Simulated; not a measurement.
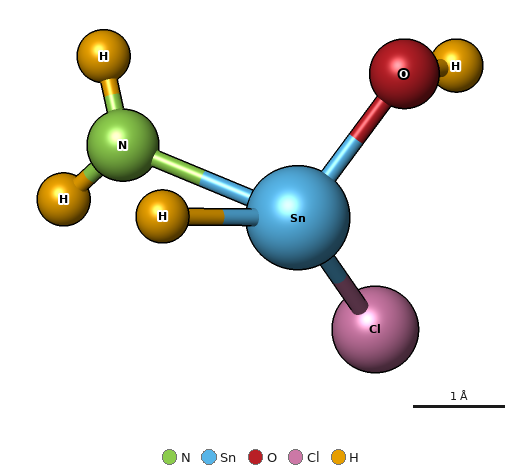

*The starting structure (ball-and-stick view, seen at a tilt). Sticks mark near contacts.*

**Molecular dynamics of SnNH$_{4}$ClO (part 1 of 3)**

SnNH$_{4}$ClO, computed with RKS CAM-B3LYP-D4/def2-SVP.

It belongs to a series of runs on one base structure; here: dynamics from the highest image of the converged band.

**The input**
```yaml
crystal:
  periodic: [false, false, false]
  atoms:
    - { symbol: "N", position_ang: [-0.416839, 1.25498, 0.405337] }
    - { symbol: Sn, position_ang: [0.262801, -0.776847, 0.458377] }
    - { symbol: O, position_ang: [1.56057, -0.893339, -1.025553] }
    - { symbol: Cl, position_ang: [-1.498441, -2.225203, -0.218154] }
    - { symbol: H, position_ang: [-1.356198, 1.459808, 0.75313] }
    - { symbol: H, position_ang: [-0.154314, 1.961266, -0.287367] }
    - { symbol: H, position_ang: [0.487035, 0.510743, 1.660463] }
    - { symbol: H, position_ang: [1.207587, -1.348608, -1.802132] }
basis:
  gaussian: { orbitals: def2-SVP }
hamiltonian:
  xc: cam_b3lyp
  dispersion: d4
md:
  timestep: 0.5
  n_steps: 200
  ensemble: nve
  temperature: 100.0
  initial_velocities: maxwell_boltzmann
  seed: 7449
```

Launch command:
```bash
dft run input.yaml --threads 2 --pin off --max-ram 3072MiB --backend cpu --events-out ev --progress --plain --runs-dir out
```

**What the program printed**
```
Engine: dft, x86_64-unknown-linux-gnu
Functional definition: CAM-B3LYP
  parameter alpha = 0.19
  parameter beta = 0.46
  parameter omega = 0.33/bohr
  parameter ac = 0.81
  exchange = (1 - alpha - beta)*b88_x + beta*b88_x_sr(omega) + alpha*exact_x + beta*exact_x_lr(omega)
  correlation = (1 - ac)*vwn5_c + ac*lyp_c
1060 factors; integrals over basis functions are off by at most 2.9e-4 eV
304 factors; integrals over basis functions are off by at most 1.1e-6 eV
mean field evaluation 1: about -21937.5191 eV, gradient 7.0e1 eV
mean field evaluation 2: about -21918.5130 eV, gradient 1.1e2 eV
mean field evaluation 4: about -21947.1993 eV, gradient 7.8e0 eV
mean field evaluation 8: about -21947.3552 eV, gradient 3.9e-1 eV
mean field evaluation 16: about -21947.3557 eV, gradient 1.4e-4 eV
mean field -21947.35571304 eV, -806.5504460021 hartree, gradient 5.2e-5 eV, S^2 0.000000; 0 other end points of the search recorded, 0 dependent functions left out
the calculation of the forces begins
reference -21947.35583293 eV, -806.5504504082 hartree; 29, 29 occupied and 63, 63 virtual orbitals, 1060 factors
md step     0: t =     0.00 fs  T =   100.0 K  F+E_penalty+E_count = -21947.50649195 eV  E_kin = 0.077556 eV  conserved = -21947.42893595 eV  (29 SCF iters)
these checks for a lower state are left out or cut short: starts, cluster_reference, orbital_swaps, neighbouring_geometries, increment
1060 factors; integrals over basis functions are off by at most 2.9e-4 eV
304 factors; integrals over basis functions are off by at most 1.1e-6 eV
mean field -21947.35322017 eV, -806.5503543909 hartree, gradient 8.9e-6 eV, S^2 0.000000; 0 other end points of the search recorded, 0 dependent functions left out
the calculation of the forces begins
reference -21947.35333997 eV, -806.5503587934 hartree; 29, 29 occupied and 63, 63 virtual orbitals, 1060 factors
md step     1: t =     0.50 fs  T =    97.0 K  F+E_penalty+E_count = -21947.50409200 eV  E_kin = 0.075210 eV  conserved = -21947.42888152 eV  (35 SCF iters)
[... from here on the SCF iterations and repeated set-up lines of each step are left out, up to the last step ...]
md step     2: t =     1.00 fs  T =    88.9 K  F+E_penalty+E_count = -21947.49764300 eV  E_kin = 0.068914 eV  conserved = -21947.42872949 eV  (35 SCF iters)
md step     3: t =     1.50 fs  T =    78.6 K  F+E_penalty+E_count = -21947.48950588 eV  E_kin = 0.060958 eV  conserved = -21947.42854764 eV  (29 SCF iters)
md step     4: t =     2.00 fs  T =    69.7 K  F+E_penalty+E_count = -21947.48248640 eV  E_kin = 0.054062 eV  conserved = -21947.42842453 eV  (28 SCF iters)
md step     5: t =     2.50 fs  T =    64.5 K  F+E_penalty+E_count = -21947.47848056 eV  E_kin = 0.050061 eV  conserved = -21947.42841907 eV  (28 SCF iters)
md step     6: t =     3.00 fs  T =    63.3 K  F+E_penalty+E_count = -21947.47758750 eV  E_kin = 0.049066 eV  conserved = -21947.42852167 eV  (28 SCF iters)
md step     7: t =     3.50 fs  T =    63.9 K  F+E_penalty+E_count = -21947.47824255 eV  E_kin = 0.049578 eV  conserved = -21947.42866417 eV  (28 SCF iters)
md step     8: t =     4.00 fs  T =    63.8 K  F+E_penalty+E_count = -21947.47824897 eV  E_kin = 0.049485 eV  conserved = -21947.42876396 eV  (28 SCF iters)
md step     9: t =     4.50 fs  T =    61.0 K  F+E_penalty+E_count = -21947.47604181 eV  E_kin = 0.047271 eV  conserved = -21947.42877127 eV  (28 SCF iters)
md step    10: t =     5.00 fs  T =    55.2 K  F+E_penalty+E_count = -21947.47147116 eV  E_kin = 0.042783 eV  conserved = -21947.42868795 eV  (28 SCF iters)
md step    11: t =     5.50 fs  T =    48.0 K  F+E_penalty+E_count = -21947.46579828 eV  E_kin = 0.037242 eV  conserved = -21947.42855638 eV  (27 SCF iters)
md step    12: t =     6.00 fs  T =    42.1 K  F+E_penalty+E_count = -21947.46105405 eV  E_kin = 0.032620 eV  conserved = -21947.42843402 eV  (28 SCF iters)
md step    13: t =     6.50 fs  T =    39.7 K  F+E_penalty+E_count = -21947.45914402 eV  E_kin = 0.030774 eV  conserved = -21947.42836960 eV  (28 SCF iters)
md step    14: t =     7.00 fs  T =    42.1 K  F+E_penalty+E_count = -21947.46107622 eV  E_kin = 0.032688 eV  conserved = -21947.42838815 eV  (27 SCF iters)
md step    15: t =     7.50 fs  T =    49.1 K  F+E_penalty+E_count = -21947.46656086 eV  E_kin = 0.038076 eV  conserved = -21947.42848488 eV  (28 SCF iters)
md step    16: t =     8.00 fs  T =    58.6 K  F+E_penalty+E_count = -21947.47408672 eV  E_kin = 0.045460 eV  conserved = -21947.42862636 eV  (28 SCF iters)
md step    17: t =     8.50 fs  T =    67.9 K  F+E_penalty+E_count = -21947.48145073 eV  E_kin = 0.052690 eV  conserved = -21947.42876121 eV  (29 SCF iters)
md step    18: t =     9.00 fs  T =    74.5 K  F+E_penalty+E_count = -21947.48657684 eV  E_kin = 0.057741 eV  conserved = -21947.42883580 eV  (28 SCF iters)
md step    19: t =     9.50 fs  T =    76.7 K  F+E_penalty+E_count = -21947.48834268 eV  E_kin = 0.059523 eV  conserved = -21947.42881939 eV  (31 SCF iters)
md step    20: t =    10.00 fs  T =    75.2 K  F+E_penalty+E_count = -21947.48704624 eV  E_kin = 0.058325 eV  conserved = -21947.42872100 eV  (35 SCF iters)
md step    21: t =    10.50 fs  T =    71.8 K  F+E_penalty+E_count = -21947.48424624 eV  E_kin = 0.055656 eV  conserved = -21947.42859020 eV  (29 SCF iters)
md step    22: t =    11.00 fs  T =    69.0 K  F+E_penalty+E_count = -21947.48198854 eV  E_kin = 0.053496 eV  conserved = -21947.42849262 eV  (29 SCF iters)
md step    23: t =    11.50 fs  T =    68.8 K  F+E_penalty+E_count = -21947.48179818 eV  E_kin = 0.053325 eV  conserved = -21947.42847298 eV  (29 SCF iters)
md step    24: t =    12.00 fs  T =    71.5 K  F+E_penalty+E_count = -21947.48399758 eV  E_kin = 0.055468 eV  conserved = -21947.42852920 eV  (29 SCF iters)
md step    25: t =    12.50 fs  T =    76.2 K  F+E_penalty+E_count = -21947.48773744 eV  E_kin = 0.059122 eV  conserved = -21947.42861580 eV  (36 SCF iters)
md step    26: t =    13.00 fs  T =    81.3 K  F+E_penalty+E_count = -21947.49169115 eV  E_kin = 0.063019 eV  conserved = -21947.42867244 eV  (35 SCF iters)
md step    27: t =    13.50 fs  T =    85.5 K  F+E_penalty+E_count = -21947.49497955 eV  E_kin = 0.066321 eV  conserved = -21947.42865826 eV  (35 SCF iters)
md step    28: t =    14.00 fs  T =    89.3 K  F+E_penalty+E_count = -21947.49781052 eV  E_kin = 0.069241 eV  conserved = -21947.42856967 eV  (29 SCF iters)
md step    29: t =    14.50 fs  T =    94.3 K  F+E_penalty+E_count = -21947.50155004 eV  E_kin = 0.073113 eV  conserved = -21947.42843657 eV  (28 SCF iters)
md step    30: t =    15.00 fs  T =   103.1 K  F+E_penalty+E_count = -21947.50827189 eV  E_kin = 0.079968 eV  conserved = -21947.42830433 eV  (29 SCF iters)
md step    31: t =    15.50 fs  T =   118.4 K  F+E_penalty+E_count = -21947.52005783 eV  E_kin = 0.091844 eV  conserved = -21947.42821347 eV  (28 SCF iters)
md step    32: t =    16.00 fs  T =   142.1 K  F+E_penalty+E_count = -21947.53836452 eV  E_kin = 0.110179 eV  conserved = -21947.42818541 eV  (30 SCF iters)
md step    33: t =    16.50 fs  T =   174.7 K  F+E_penalty+E_count = -21947.56368813 eV  E_kin = 0.135471 eV  conserved = -21947.42821677 eV  (30 SCF iters)
md step    34: t =    17.00 fs  T =   215.8 K  F+E_penalty+E_count = -21947.59561981 eV  E_kin = 0.167337 eV  conserved = -21947.42828250 eV  (29 SCF iters)
md step    35: t =    17.50 fs  T =   264.2 K  F+E_penalty+E_count = -21947.63324070 eV  E_kin = 0.204893 eV  conserved = -21947.42834738 eV  (35 SCF iters)
md step    36: t =    18.00 fs  T =   318.9 K  F+E_penalty+E_count = -21947.67567611 eV  E_kin = 0.247294 eV  conserved = -21947.42838182 eV  (35 SCF iters)
md step    37: t =    18.50 fs  T =   379.3 K  F+E_penalty+E_count = -21947.72255949 eV  E_kin = 0.294184 eV  conserved = -21947.42837574 eV  (36 SCF iters, 3 dispersion substeps)
md step    38: t =    19.00 fs  T =   445.9 K  F+E_penalty+E_count = -21947.77419409 eV  E_kin = 0.345852 eV  conserved = -21947.42834218 eV  (34 SCF iters, 3 dispersion substeps)
md step    39: t =    19.50 fs  T =   519.7 K  F+E_penalty+E_count = -21947.83135730 eV  E_kin = 0.403049 eV  conserved = -21947.42830852 eV  (31 SCF iters, 3 dispersion substeps)
md step    40: t =    20.00 fs  T =   601.6 K  F+E_penalty+E_count = -21947.89487884 eV  E_kin = 0.466576 eV  conserved = -21947.42830271 eV  (35 SCF iters, 3 dispersion substeps)
md step    41: t =    20.50 fs  T =   692.2 K  F+E_penalty+E_count = -21947.96520345 eV  E_kin = 0.536860 eV  conserved = -21947.42834328 eV  (34 SCF iters, 3 dispersion substeps)
md step    42: t =    21.00 fs  T =   791.3 K  F+E_penalty+E_count = -21948.04209783 eV  E_kin = 0.613662 eV  conserved = -21947.42843536 eV  (35 SCF iters, 3 dispersion substeps)
md step    43: t =    21.50 fs  T =   897.4 K  F+E_penalty+E_count = -21948.12457224 eV  E_kin = 0.696003 eV  conserved = -21947.42856911 eV  (34 SCF iters, 3 dispersion substeps)
md step    44: t =    22.00 fs  T =  1008.7 K  F+E_penalty+E_count = -21948.21103332 eV  E_kin = 0.782311 eV  conserved = -21947.42872220 eV  (35 SCF iters, 3 dispersion substeps)
md step    45: t =    22.50 fs  T =  1122.7 K  F+E_penalty+E_count = -21948.29962112 eV  E_kin = 0.870753 eV  conserved = -21947.42886848 eV  (34 SCF iters, 3 dispersion substeps)
md step    46: t =    23.00 fs  T =  1237.3 K  F+E_penalty+E_count = -21948.38859344 eV  E_kin = 0.959603 eV  conserved = -21947.42899037 eV  (35 SCF iters, 3 dispersion substeps)
md step    47: t =    23.50 fs  T =  1350.6 K  F+E_penalty+E_count = -21948.47657749 eV  E_kin = 1.047492 eV  conserved = -21947.42908596 eV  (34 SCF iters, 3 dispersion substeps)
md step    48: t =    24.00 fs  T =  1461.4 K  F+E_penalty+E_count = -21948.56258905 eV  E_kin = 1.133424 eV  conserved = -21947.42916456 eV  (33 SCF iters, 3 dispersion substeps)
md step    49: t =    24.50 fs  T =  1568.7 K  F+E_penalty+E_count = -21948.64587188 eV  E_kin = 1.216632 eV  conserved = -21947.42923978 eV  (33 SCF iters, 3 dispersion substeps)
md step    50: t =    25.00 fs  T =  1671.5 K  F+E_penalty+E_count = -21948.72568881 eV  E_kin = 1.296370 eV  conserved = -21947.42931916 eV  (33 SCF iters, 3 dispersion substeps)
md step    51: t =    25.50 fs  T =  1768.8 K  F+E_penalty+E_count = -21948.80121006 eV  E_kin = 1.371812 eV  conserved = -21947.42939764 eV  (33 SCF iters, 3 dispersion substeps)
md step    52: t =    26.00 fs  T =  1859.4 K  F+E_penalty+E_count = -21948.87157561 eV  E_kin = 1.442111 eV  conserved = -21947.42946413 eV  (33 SCF iters, 3 dispersion substeps)
md step    53: t =    26.50 fs  T =  1942.5 K  F+E_penalty+E_count = -21948.93605695 eV  E_kin = 1.506545 eV  conserved = -21947.42951194 eV  (33 SCF iters, 3 dispersion substeps)
md step    54: t =    27.00 fs  T =  2017.4 K  F+E_penalty+E_count = -21948.99416508 eV  E_kin = 1.564622 eV  conserved = -21947.42954298 eV  (33 SCF iters, 3 dispersion substeps)
md step    55: t =    27.50 fs  T =  2083.7 K  F+E_penalty+E_count = -21949.04561762 eV  E_kin = 1.616049 eV  conserved = -21947.42956831 eV  (33 SCF iters, 3 dispersion substeps)
md step    56: t =    28.00 fs  T =  2141.1 K  F+E_penalty+E_count = -21949.09017627 eV  E_kin = 1.660578 eV  conserved = -21947.42959809 eV  (33 SCF iters, 3 dispersion substeps)
md step    57: t =    28.50 fs  T =  2189.2 K  F+E_penalty+E_count = -21949.12751666 eV  E_kin = 1.697892 eV  conserved = -21947.42962489 eV  (33 SCF iters, 3 dispersion substeps)
md step    58: t =    29.00 fs  T =  2227.7 K  F+E_penalty+E_count = -21949.15733276 eV  E_kin = 1.727702 eV  conserved = -21947.42963107 eV  (28 SCF iters, 3 dispersion substeps)
md step    59: t =    29.50 fs  T =  2256.4 K  F+E_penalty+E_count = -21949.17959520 eV  E_kin = 1.749988 eV  conserved = -21947.42960670 eV  (34 SCF iters, 3 dispersion substeps)
md step    60: t =    30.00 fs  T =  2276.0 K  F+E_penalty+E_count = -21949.19469885 eV  E_kin = 1.765137 eV  conserved = -21947.42956215 eV  (34 SCF iters, 3 dispersion substeps)
md step    61: t =    30.50 fs  T =  2287.1 K  F+E_penalty+E_count = -21949.20331337 eV  E_kin = 1.773788 eV  conserved = -21947.42952497 eV  (33 SCF iters, 3 dispersion substeps)
md step    62: t =    31.00 fs  T =  2290.6 K  F+E_penalty+E_count = -21949.20600265 eV  E_kin = 1.776488 eV  conserved = -21947.42951441 eV  (34 SCF iters, 3 dispersion substeps)
md step    63: t =    31.50 fs  T =  2286.6 K  F+E_penalty+E_count = -21949.20293158 eV  E_kin = 1.773400 eV  conserved = -21947.42953116 eV  (34 SCF iters, 3 dispersion substeps)
md step    64: t =    32.00 fs  T =  2274.9 K  F+E_penalty+E_count = -21949.19385093 eV  E_kin = 1.764291 eV  conserved = -21947.42955984 eV  (34 SCF iters, 3 dispersion substeps)
md step    65: t =    32.50 fs  T =  2254.8 K  F+E_penalty+E_count = -21949.17831931 eV  E_kin = 1.748737 eV  conserved = -21947.42958202 eV  (32 SCF iters, 3 dispersion substeps)
md step    66: t =    33.00 fs  T =  2226.0 K  F+E_penalty+E_count = -21949.15597820 eV  E_kin = 1.726391 eV  conserved = -21947.42958673 eV  (34 SCF iters, 3 dispersion substeps)
md step    67: t =    33.50 fs  T =  2188.3 K  F+E_penalty+E_count = -21949.12673263 eV  E_kin = 1.697164 eV  conserved = -21947.42956861 eV  (34 SCF iters, 3 dispersion substeps)
md step    68: t =    34.00 fs  T =  2142.1 K  F+E_penalty+E_count = -21949.09083626 eV  E_kin = 1.661310 eV  conserved = -21947.42952673 eV  (34 SCF iters, 3 dispersion substeps)
md step    69: t =    34.50 fs  T =  2088.1 K  F+E_penalty+E_count = -21949.04891528 eV  E_kin = 1.619454 eV  conserved = -21947.42946117 eV  (34 SCF iters, 3 dispersion substeps)
md step    70: t =    35.00 fs  T =  2027.7 K  F+E_penalty+E_count = -21949.00195133 eV  E_kin = 1.572572 eV  conserved = -21947.42937907 eV  (34 SCF iters, 3 dispersion substeps)
md step    71: t =    35.50 fs  T =  1962.2 K  F+E_penalty+E_count = -21948.95114372 eV  E_kin = 1.521841 eV  conserved = -21947.42930231 eV  (33 SCF iters, 3 dispersion substeps)
md step    72: t =    36.00 fs  T =  1893.2 K  F+E_penalty+E_count = -21948.89756375 eV  E_kin = 1.468305 eV  conserved = -21947.42925913 eV  (34 SCF iters, 3 dispersion substeps)
md step    73: t =    36.50 fs  T =  1821.2 K  F+E_penalty+E_count = -21948.84170624 eV  E_kin = 1.412435 eV  conserved = -21947.42927162 eV  (34 SCF iters, 3 dispersion substeps)
md step    74: t =    37.00 fs  T =  1745.6 K  F+E_penalty+E_count = -21948.78317535 eV  E_kin = 1.353843 eV  conserved = -21947.42933280 eV  (34 SCF iters, 3 dispersion substeps)
md step    75: t =    37.50 fs  T =  1665.1 K  F+E_penalty+E_count = -21948.72081943 eV  E_kin = 1.291420 eV  conserved = -21947.42939939 eV  (28 SCF iters, 3 dispersion substeps)
md step    76: t =    38.00 fs  T =  1578.2 K  F+E_penalty+E_count = -21948.65339769 eV  E_kin = 1.223982 eV  conserved = -21947.42941617 eV  (33 SCF iters, 3 dispersion substeps)
md step    77: t =    38.50 fs  T =  1484.2 K  F+E_penalty+E_count = -21948.58041200 eV  E_kin = 1.151058 eV  conserved = -21947.42935418 eV  (34 SCF iters, 3 dispersion substeps)
md step    78: t =    39.00 fs  T =  1383.9 K  F+E_penalty+E_count = -21948.50256162 eV  E_kin = 1.073335 eV  conserved = -21947.42922689 eV  (34 SCF iters, 3 dispersion substeps)
md step    79: t =    39.50 fs  T =  1279.7 K  F+E_penalty+E_count = -21948.42154324 eV  E_kin = 0.992460 eV  conserved = -21947.42908318 eV  (33 SCF iters, 3 dispersion substeps)
md step    80: t =    40.00 fs  T =  1173.8 K  F+E_penalty+E_count = -21948.33932647 eV  E_kin = 0.910352 eV  conserved = -21947.42897404 eV  (34 SCF iters, 3 dispersion substeps)
md step    81: t =    40.50 fs  T =  1068.2 K  F+E_penalty+E_count = -21948.25737557 eV  E_kin = 0.828450 eV  conserved = -21947.42892538 eV  (33 SCF iters, 3 dispersion substeps)
md step    82: t =    41.00 fs  T =   963.6 K  F+E_penalty+E_count = -21948.17624691 eV  E_kin = 0.747318 eV  conserved = -21947.42892920 eV  (34 SCF iters, 3 dispersion substeps)
md step    83: t =    41.50 fs  T =   859.7 K  F+E_penalty+E_count = -21948.09569913 eV  E_kin = 0.666745 eV  conserved = -21947.42895413 eV  (33 SCF iters, 3 dispersion substeps)
md step    84: t =    42.00 fs  T =   755.9 K  F+E_penalty+E_count = -21948.01517372 eV  E_kin = 0.586212 eV  conserved = -21947.42896187 eV  (34 SCF iters, 3 dispersion substeps)
md step    85: t =    42.50 fs  T =   651.8 K  F+E_penalty+E_count = -21947.93440820 eV  E_kin = 0.505490 eV  conserved = -21947.42891824 eV  (34 SCF iters, 3 dispersion substeps)
md step    86: t =    43.00 fs  T =   548.2 K  F+E_penalty+E_count = -21947.85398460 eV  E_kin = 0.425182 eV  conserved = -21947.42880222 eV  (34 SCF iters, 3 dispersion substeps)
md step    87: t =    43.50 fs  T =   447.5 K  F+E_penalty+E_count = -21947.77565674 eV  E_kin = 0.347041 eV  conserved = -21947.42861554 eV  (34 SCF iters, 3 dispersion substeps)
md step    88: t =    44.00 fs  T =   353.2 K  F+E_penalty+E_count = -21947.70231040 eV  E_kin = 0.273922 eV  conserved = -21947.42838881 eV  (34 SCF iters, 3 dispersion substeps)
md step    89: t =    44.50 fs  T =   269.9 K  F+E_penalty+E_count = -21947.63746786 eV  E_kin = 0.209291 eV  conserved = -21947.42817701 eV  (34 SCF iters, 3 dispersion substeps)
md step    90: t =    45.00 fs  T =   201.6 K  F+E_penalty+E_count = -21947.58442442 eV  E_kin = 0.156387 eV  conserved = -21947.42803762 eV  (34 SCF iters, 3 dispersion substeps)
md step    91: t =    45.50 fs  T =   151.3 K  F+E_penalty+E_count = -21947.54535793 eV  E_kin = 0.117357 eV  conserved = -21947.42800081 eV  (35 SCF iters, 3 dispersion substeps)
md step    92: t =    46.00 fs  T =   119.7 K  F+E_penalty+E_count = -21947.52086841 eV  E_kin = 0.092818 eV  conserved = -21947.42805073 eV  (28 SCF iters, 3 dispersion substeps)
md step    93: t =    46.50 fs  T =   105.8 K  F+E_penalty+E_count = -21947.51021971 eV  E_kin = 0.082085 eV  conserved = -21947.42813469 eV  (35 SCF iters, 3 dispersion substeps)
md step    94: t =    47.00 fs  T =   108.2 K  F+E_penalty+E_count = -21947.51214041 eV  E_kin = 0.083946 eV  conserved = -21947.42819484 eV  (35 SCF iters, 3 dispersion substeps)
md step    95: t =    47.50 fs  T =   125.7 K  F+E_penalty+E_count = -21947.52570999 eV  E_kin = 0.097510 eV  conserved = -21947.42820012 eV  (35 SCF iters, 3 dispersion substeps)
md step    96: t =    48.00 fs  T =   158.2 K  F+E_penalty+E_count = -21947.55084174 eV  E_kin = 0.122681 eV  conserved = -21947.42816036 eV  (35 SCF iters, 3 dispersion substeps)
md step    97: t =    48.50 fs  T =   206.3 K  F+E_penalty+E_count = -21947.58813562 eV  E_kin = 0.160017 eV  conserved = -21947.42811892 eV  (35 SCF iters, 3 dispersion substeps)
md step    98: t =    49.00 fs  T =   270.9 K  F+E_penalty+E_count = -21947.63821262 eV  E_kin = 0.210083 eV  conserved = -21947.42812937 eV  (35 SCF iters, 3 dispersion substeps)
md step    99: t =    49.50 fs  T =   351.6 K  F+E_penalty+E_count = -21947.70089193 eV  E_kin = 0.272664 eV  conserved = -21947.42822793 eV  (35 SCF iters, 3 dispersion substeps)
md step   100: t =    50.00 fs  T =   446.4 K  F+E_penalty+E_count = -21947.77463623 eV  E_kin = 0.346221 eV  conserved = -21947.42841495 eV  (35 SCF iters, 3 dispersion substeps)
md step   101: t =    50.50 fs  T =   551.7 K  F+E_penalty+E_count = -21947.85655078 eV  E_kin = 0.427896 eV  conserved = -21947.42865443 eV  (34 SCF iters, 3 dispersion substeps)
md step   102: t =    51.00 fs  T =   662.8 K  F+E_penalty+E_count = -21947.94295224 eV  E_kin = 0.514064 eV  conserved = -21947.42888833 eV  (34 SCF iters, 3 dispersion substeps)
md step   103: t =    51.50 fs  T =   775.2 K  F+E_penalty+E_count = -21948.03027695 eV  E_kin = 0.601217 eV  conserved = -21947.42906024 eV  (34 SCF iters, 3 dispersion substeps)
md step   104: t =    52.00 fs  T =   885.6 K  F+E_penalty+E_count = -21948.11596456 eV  E_kin = 0.686827 eV  conserved = -21947.42913723 eV  (34 SCF iters, 3 dispersion substeps)
```

Timing: the CAM-B3LYP-D4/def2-SVP dynamics run behind this (8 atoms in its input) needed 5.5 min of wall time on 2 threads of Intel Xeon 6975P-C (Granite Rapids), with a peak memory of 0.26 GiB. The host was shared with other jobs. The program was a development build.
